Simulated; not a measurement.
C$_{2}$H$_{3}$F: single-point calculation

- system: C$_{2}$H$_{3}$F
- method: rPW86-PBE/def2-TZVP, RKS, dispersion D3(BJ)

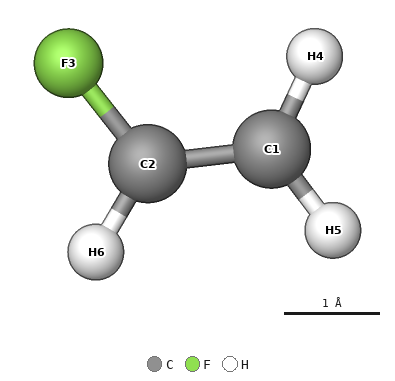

**Figure 1.** The input geometry (ball-and-stick view, seen on its broad side; atoms are numbered from 1 in the order of the input). Bond lengths as drawn: C–C 1.31 Å, C–F 1.35 Å and C–H 1.07 to 1.08 Å.

Input file:
```yaml
crystal:
  periodic: [false, false, false]
  atoms:
    - {symbol: C, position_ang: [0.743290, -1.038520, -2.043250]}
    - {symbol: C, position_ang: [0.543630, -0.404550, -0.910730]}
    - {symbol: F, position_ang: [-0.459870, 0.485390, -0.764950]}
    - {symbol: H, position_ang: [0.115190, -0.870680, -2.900350]}
    - {symbol: H, position_ang: [1.547340, -1.742750, -2.137520]}
    - {symbol: H, position_ang: [1.114110, -0.504290, 0.000400]}
basis:
  gaussian:
    orbitals: def2-TZVP
    ghost_atoms: [{symbol: O, position_ang: [-1.740410, 1.512460, 1.839920]}, {symbol: Si, position_ang: [-1.096460, 1.128230, 3.253600]}, {symbol: Cl, position_ang: [0.659270, 0.109770, 2.712250]}, {symbol: H, position_ang: [-1.426100, 1.324940, 0.950620]}]
hamiltonian:
  xc: {name: rPW86-PBE}
  dispersion: d3bj
```

Launched with:
```bash
dft run in.yaml --threads 1 --pin off --max-ram 2610MiB --events-out events.jsonl --progress --plain --runs-dir runs
```

What the program printed:
```
Functional definition: rPW86-PBE
  name "rPW86-PBE"
  exchange = rpw86_x
  correlation = pbe_c
1303 factors; their error is unknown
mean field evaluation 1: about -4842.3562 eV, gradient 5.9e1 eV
mean field evaluation 2: about -4833.1078 eV, gradient 7.7e1 eV
mean field evaluation 4: about -4850.0759 eV, gradient 8.8e0 eV
mean field evaluation 8: about -4850.2329 eV, gradient 2.1e-1 eV
mean field evaluation 16: about -4850.2097 eV, gradient 6.0e-5 eV
mean field -4850.20971766 eV, -178.2419195338 hartree, gradient 6.0e-5 eV, S^2 0.000000; 0 other end points of the search recorded, 0 dependent functions left out
reference -4850.20980992 eV, -178.2419229243 hartree; 12, 12 occupied and 210, 210 virtual orbitals, 1303 factors
Total energy: -4850.27614010 eV, -178.2443605135 hartree
```

Results in brief:

```csv
quantity,value
outcome,converged
total energy,−178.244361 hartree
SCF energy,−178.241923 hartree
dispersion energy,−0.002438 hartree
basis functions,222
SCF solution under orbital rotations,stable
hardware,"1 thread of Intel Xeon @ 2.70GHz, 189 GiB of memory available, shared host"
wall time,8.7 s
peak memory,0.32 GiB
```
